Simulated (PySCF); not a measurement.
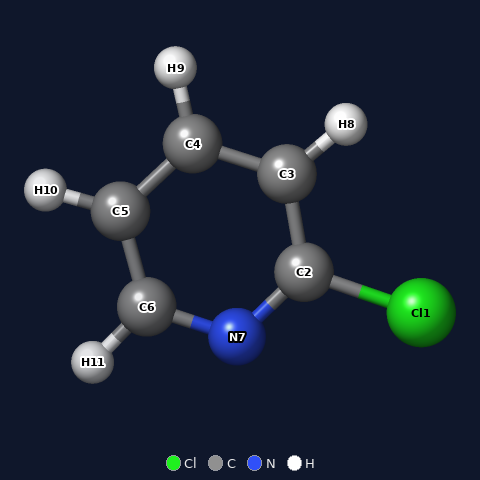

The molecule: C₅H₄ClN, SMILES Clc1ccccn1.

GIAO shifts, WP04/pcSseg-1 (IEF-PCM chloroform), PySCF, at a PBE0-D3(BJ)/def2-SVP geometry (no frequency check), against HCl for ³⁵Cl and TMS for ¹H computed at the same level (Cl: the usual scale starts at aqueous chloride instead). fully decoupled, line heights follow the number of nuclei, widths are arbitrary (no quadrupolar broadening); values of one conformer, averaged over methyl-type rotors and exact or near symmetry.

### Predict the ³⁵Cl spectrum.

1 signal.


```tsv
δ (ppm)	nuclei	atoms
308.2	1	Cl1
```

### Predict the ¹H spectrum.

4 signals.


```
δ (ppm)  nuclei  atoms
   8.30       1    H11
   7.66       1     H9
   7.23       1     H8
   7.16       1    H10
```

The order of signals that lie close, as those under 0.08 ppm apart, is within the error of the method.

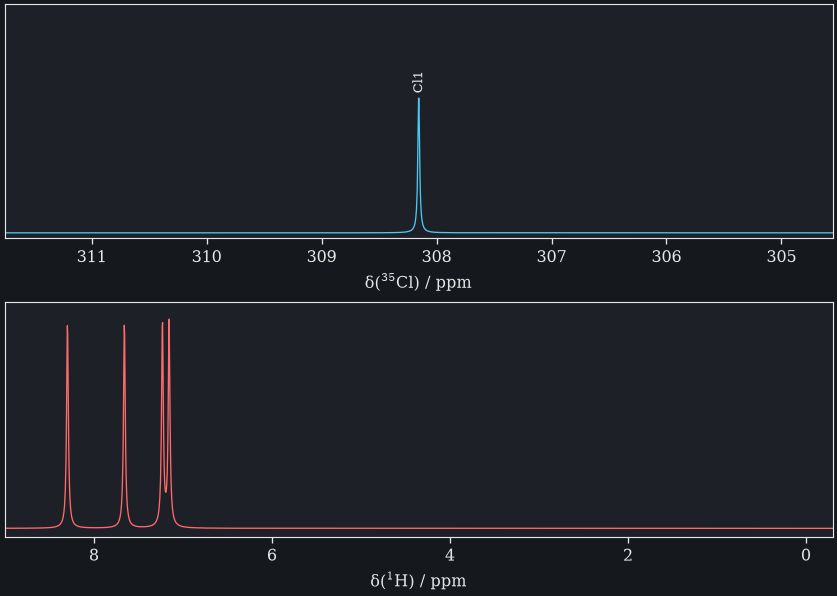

The WP04/pcSseg-1 NMR shielding run behind this (11 atoms in its input) needed 26 s of wall time on one thread (processor not recorded).
